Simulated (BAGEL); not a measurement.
**CH6AlFSi (SMILES C[SiH2][AlH][F]): a chain of runs**

Wanted: a single-point energy (HF/def2-SVP), then a single-point energy (NEVPT2(2,2)/def2-SVP), then a single-point energy (CASPT2(2,2)/def2-SVP) of CH6AlFSi. 

Program for the calculation: BAGEL 1.2.2.

1 further run of the same task is left out (set aside as unsound or not needed).

### 1 The system as given

CH6AlFSi: 10 atoms, total charge 0, spin state singlet. SMILES: `C[SiH2][AlH][F]`. One bond was lengthened or shortened from a relaxed shape.

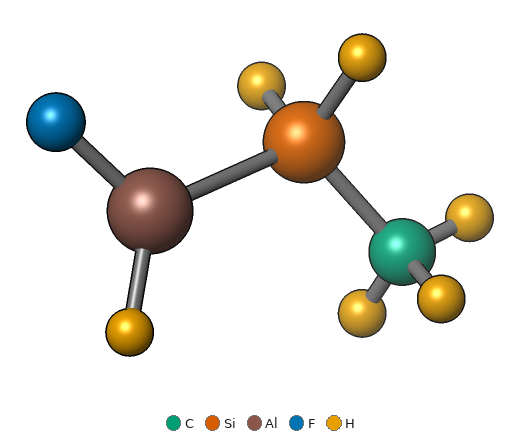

The structure, seen from a chosen angle (carbon teal, silicon orange, aluminium brown, fluorine blue, hydrogen amber).

### 2 A single-point energy at HF/def2-SVP (density fitting with svp-jkfit) (run 1)

File hf.json:

```json
{ "bagel": [

{
  "title": "molecule",
  "basis": "svp",
  "df_basis": "svp-jkfit",
  "angstrom": true,
  "geometry": [
    { "atom": "C", "xyz": [    0.045702,    1.517749,   -0.557861 ] },
    { "atom": "Si", "xyz": [   -0.650898,    0.181349,    0.569939 ] },
    { "atom": "Al", "xyz": [    0.156902,   -2.066251,    0.010339 ] },
    { "atom": "F", "xyz": [   -0.434898,   -3.328751,    0.901939 ] },
    { "atom": "H", "xyz": [   -0.334598,    2.500549,   -0.270961 ] },
    { "atom": "H", "xyz": [   -0.233498,    1.336449,   -1.598061 ] },
    { "atom": "H", "xyz": [    1.299800,    1.551100,   -0.495300 ] },
    { "atom": "H", "xyz": [   -2.142298,    0.193649,    0.501439 ] },
    { "atom": "H", "xyz": [   -0.292798,    0.486049,    1.987339 ] },
    { "atom": "H", "xyz": [    1.197502,   -2.462251,   -1.119161 ] }
  ]
},
{
  "title": "hf"
},
{
  "title": "print",
  "file": "orbitals.molden",
  "orbitals": true
}

]}
```

The run is started by

```
$ BAGEL_NUM_THREADS=1 BAGEL hf.json > hf.out
```

Log:

```text
* using 1 threads per process

  ===============================================================
  ===============================================================

  *** Geometry ***

  { "atom" : "C", "xyz" : [      0.086364,      2.868130,     -1.054205 ] },
  { "atom" : "Si", "xyz" : [     -1.230019,      0.342700,      1.077029 ] },
  { "atom" : "Al", "xyz" : [      0.296502,     -3.904648,      0.019538 ] },
[... 6 lines of this table left out ...]
  { "atom" : "H", "xyz" : [      2.262951,     -4.652980,     -2.114908 ] },

  Number of auxiliary basis functions:      516

  Since a DF basis is specified, we compute 2- and 3-index integrals:
    o Being stored without compression. Storage requirement is 0.036 GB

  Number of basis functions:       94
  Number of electrons      :       48

    * METHOD: MOLECULE                             0.24

  *** RHF ***

  === Nuclear Repulsion ===
   191.3425972113

      * DIIS with orbital gradients will be used.

  === RHF iteration (svp) ===
      0       -671.21925845          0.01652594           0.07
      1       -671.36193330          0.01023607           0.07
      2       -671.42908160          0.00141456           0.07
[... 9 lines of this table left out ...]
     12       -671.43115477          0.00000001           0.07
    * SCF iteration converged.

    * Permanent dipole moment:
           (   -0.223691,    -0.681075,     0.442067) a.u.

    * METHOD: HF                                   1.09

    * METHOD: PRINT                                0.01

  ===============================================================
```

Wall time 1.7 s (1 thread of Intel Xeon 6975P-C (Granite Rapids), shared host); peak memory 0.14 GiB.

### 3 A single-point energy at NEVPT2(2,2)/def2-SVP (density fitting with svp-jkfit) (run 2)

File input.json:

```json
{ "bagel": [

{
  "title": "molecule",
  "basis": "svp",
  "df_basis": "svp-jkfit",
  "angstrom": true,
  "geometry": [
    { "atom": "C", "xyz": [    0.045702,    1.517749,   -0.557861 ] },
    { "atom": "Si", "xyz": [   -0.650898,    0.181349,    0.569939 ] },
    { "atom": "Al", "xyz": [    0.156902,   -2.066251,    0.010339 ] },
    { "atom": "F", "xyz": [   -0.434898,   -3.328751,    0.901939 ] },
    { "atom": "H", "xyz": [   -0.334598,    2.500549,   -0.270961 ] },
    { "atom": "H", "xyz": [   -0.233498,    1.336449,   -1.598061 ] },
    { "atom": "H", "xyz": [    1.299800,    1.551100,   -0.495300 ] },
    { "atom": "H", "xyz": [   -2.142298,    0.193649,    0.501439 ] },
    { "atom": "H", "xyz": [   -0.292798,    0.486049,    1.987339 ] },
    { "atom": "H", "xyz": [    1.197502,   -2.462251,   -1.119161 ] }
  ]
},
{
  "title": "hf",
  "charge": 0
},
{
  "title": "casscf",
  "nstate": 1,
  "nact": 2,
  "nclosed": 23,
  "charge": 0,
  "active": [20, 28],
  "maxiter": 200,
  "natocc": true
},
{
  "title": "nevpt2",
  "nstate": 1,
  "nact": 2,
  "nclosed": 23,
  "charge": 0,
  "active": [20, 28],
  "maxiter": 200,
  "natocc": true,
  "ncore": 12
},
{
  "title": "print",
  "file": "orbitals.molden",
  "orbitals": true
}

]}
```

The run is started by

```
$ BAGEL_NUM_THREADS=1 BAGEL input.json > input.out
```

Log:

```text
* using 1 threads per process

  ===============================================================
  ===============================================================

  *** Geometry ***

  { "atom" : "C", "xyz" : [      0.086364,      2.868130,     -1.054205 ] },
  { "atom" : "Si", "xyz" : [     -1.230019,      0.342700,      1.077029 ] },
  { "atom" : "Al", "xyz" : [      0.296502,     -3.904648,      0.019538 ] },
[... 6 lines of this table left out ...]
  { "atom" : "H", "xyz" : [      2.262951,     -4.652980,     -2.114908 ] },

[... 23 lines left out ...]
    * SCF iteration converged.
[... 1 line left out ...]
    * Permanent dipole moment:
[... 27 lines left out ...]
    * Second-order optimization converged. *
[... 9 lines left out ...]
     * ci vector, state   0, <S^2> = 0.0000
[... 3 lines left out ...]
    * METHOD: CASSCF                               4.01

    * freezing 12 orbitals

  === DF-NEVPT2 calculation ===

    * 3-index integral transformation done
    * assembly done

      NEVPT2 correlation energy:   -0.4767025088      0.15

          (+0)     -0.4238018894
          (+0)'    -0.0157036162
          (+1)     -0.0040165712
          (+1)'    -0.0000000000
          (+2)     -0.0002357406
          (-1)     -0.0245265310
          (-1)'     0.0000000000
          (-2)     -0.0084181605

      NEVPT2 total energy:       -671.9274451661

    * METHOD: NEVPT2                               0.29

    * METHOD: PRINT                                0.01

  ===============================================================
```

Wall time 6 s (1 thread of Intel Xeon 6975P-C (Granite Rapids), shared host); peak memory 0.14 GiB.

### 4 A single-point energy at CASPT2(2,2)/def2-SVP (density fitting with svp-jkfit) (run 3)

File input.json:

```json
{ "bagel": [

{
  "title": "molecule",
  "basis": "svp",
  "df_basis": "svp-jkfit",
  "angstrom": true,
  "geometry": [
    { "atom": "C", "xyz": [       0.045702,       1.517749,      -0.557861 ] },
    { "atom": "Si", "xyz": [      -0.650898,       0.181349,       0.569939 ] },
    { "atom": "Al", "xyz": [       0.156902,      -2.066251,       0.010339 ] },
    { "atom": "F", "xyz": [      -0.434898,      -3.328751,       0.901939 ] },
    { "atom": "H", "xyz": [      -0.334598,       2.500549,      -0.270961 ] },
    { "atom": "H", "xyz": [      -0.233498,       1.336449,      -1.598061 ] },
    { "atom": "H", "xyz": [       1.299800,       1.551100,      -0.495300 ] },
    { "atom": "H", "xyz": [      -2.142298,       0.193649,       0.501439 ] },
    { "atom": "H", "xyz": [      -0.292798,       0.486049,       1.987339 ] },
    { "atom": "H", "xyz": [       1.197502,      -2.462251,      -1.119161 ] }
  ]
},

{
  "title": "hf"
},

{
  "title": "casscf",
  "nstate": 1,
  "nact": 2,
  "nclosed": 23,
  "active": [20, 28],
  "maxiter": 200,
  "natocc": true
},

{
  "title": "print",
  "file": "orbitals.molden",
  "orbitals": true
},

{
  "title": "smith",
  "method": "caspt2",
  "ms": true,
  "xms": true,
  "sssr": true,
  "shift": 0.2,
  "shift_imag": true,
  "ncore": 12
}

]}
```

The run is started by

```
$ BAGEL_NUM_THREADS=1 BAGEL input.json > input.out
```

Log:

```text
* using 1 threads per process

  ===============================================================
  ===============================================================

  *** Geometry ***

  { "atom" : "C", "xyz" : [      0.086364,      2.868130,     -1.054205 ] },
  { "atom" : "Si", "xyz" : [     -1.230019,      0.342700,      1.077029 ] },
  { "atom" : "Al", "xyz" : [      0.296502,     -3.904648,      0.019538 ] },
[... 6 lines of this table left out ...]
  { "atom" : "H", "xyz" : [      2.262951,     -4.652980,     -2.114908 ] },

[... 25 lines left out ...]
    * Permanent dipole moment:
[... 37 lines left out ...]
     * ci vector, state   0, <S^2> = 0.0000
[... 21 lines left out ...]
       #      aibj      arbs      arbi      airj      risj      airs      arst      rist         Etot      error   time
[... 9 lines left out ...]
      ------------------------------------------------------------------------------------------------------------------

    * CASPT2 energy : state  0     -671.9301809206
        w/o shift correction       -671.9276096697
        reference weight              0.8653962049

    * METHOD: SMITH                                0.79

  ===============================================================
```

Wall time 6.6 s (1 thread of Intel Xeon 6975P-C (Granite Rapids), shared host); peak memory 0.22 GiB.

### 5 What came out

| quantity | value |
| --- | --- |
| run 1, HF/def2-SVP: total energy | -671.43115 Eh |
| run 1, HF/def2-SVP: dipole moment | 2.14 D |
| run 1, HF/def2-SVP: HOMO energy | -10.20 eV |
| run 1, HF/def2-SVP: LUMO energy | 1.21 eV |
| run 1, HF/def2-SVP: HOMO–LUMO gap | 11.41 eV |
| run 2, NEVPT2(2,2)/def2-SVP: total energy | -671.92745 Eh |
| run 3, CASPT2(2,2)/def2-SVP: total energy | -671.93018 Eh |
